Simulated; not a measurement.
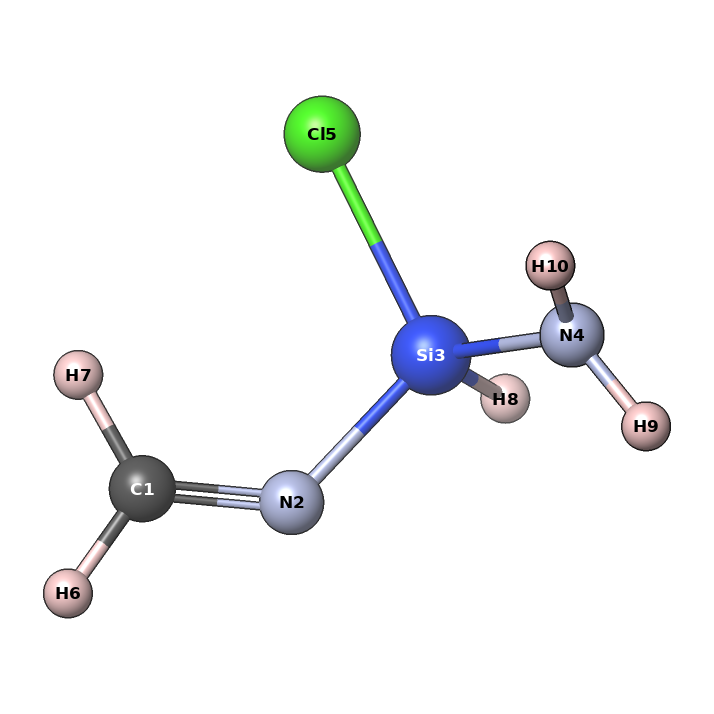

Distant atoms are faded towards the background colour. The geometry was computed by an optimisation with PBE0-D4/def2-TZVP. No frequency run is at hand to confirm it as a minimum.

Q: Which atoms or bonds are stereogenic?

A: Centres: Si3.

Q: Give the R/S and E/Z labels.

A: Si3: S (priorities Cl5 > N2 > N4 > H8).

Q: Write the isomeric SMILES.

A: C=N[Si@H](N)Cl

Time and hardware: a run of the PBE0-D4/def2-TZVP relaxation behind this (10 atoms in its input) took 68 s on 4 threads of Arm Neoverse V2. The host was shared, so the time is rough. The program was a development build.
